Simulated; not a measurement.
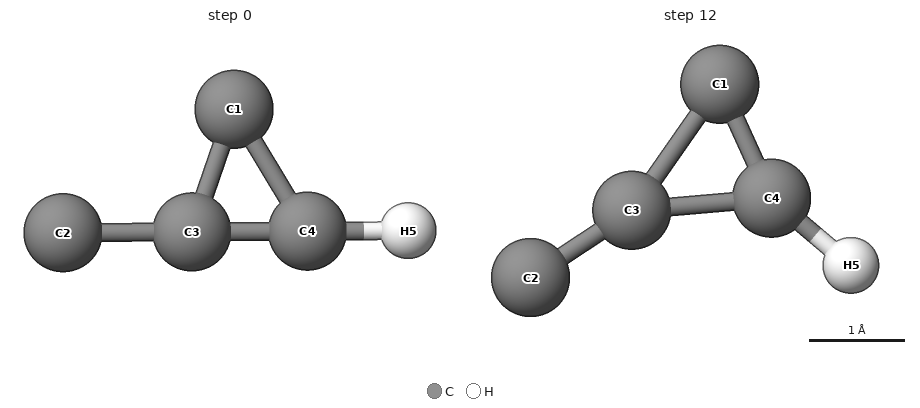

The structure of C4H (charge −1) before (left) and after (right) a relaxation, at one scale.

A ball-and-stick model, seen face on.



Computed with an electronic-structure code, RKS PBE-D4/def2-SVPD.

Input
```yaml
crystal:
  periodic: [false, false, false]
  atoms:
    - {symbol: C, position_ang: [-0.841347, 0.910403, 0.668715]}
    - {symbol: C, position_ang: [0.285169, -1.018771, 0.695850]}
    - {symbol: C, position_ang: [-0.021011, 0.074911, -0.050918]}
    - {symbol: C, position_ang: [-0.296048, 1.056115, -0.721039]}
    - {symbol: H, position_ang: [-0.534634, 1.910177, -1.304938]}
basis:
  gaussian: {orbitals: def2-SVPD}
total_charge: -1
hamiltonian: {xc: pbe, dispersion: d4}
relax: {f_tol: 0.03, max_steps: 250}
```

Launched with:
```bash
dft run in.yaml --threads 2 --pin off --events-out ev --progress --plain --max-ram 4352MiB
```

Summarise the run.

Answer. The largest move after the best rigid fit is that of C2, 0.48 Å. Largest moves by element: C 0.48 Å, H 0.41 Å. Some distances before and after: C3–C4 1.220 → 1.481 Å, C1–C3 1.374 → 1.629 Å, C1–C4 1.500 → 1.320 Å, C2–C3 1.359 → 1.287 Å. Bond angles that change, for instance: C1–C3–C2 109.6° → 158.7°, C3–C4–H5 179.9° → 134.5°, C1–C4–H5 120.4° → 154.6°. The energy falls by 285.2 kJ/mol in 11 accepted moves (12 points after the start). Largest force component: 15 eV/Å at the start, 0.0037 eV/Å at the end. The line search rejected the trial step at point 4 of the run, counted from 0. Cost: 12 s on 2 threads of Arm Neoverse V2 (shared host).
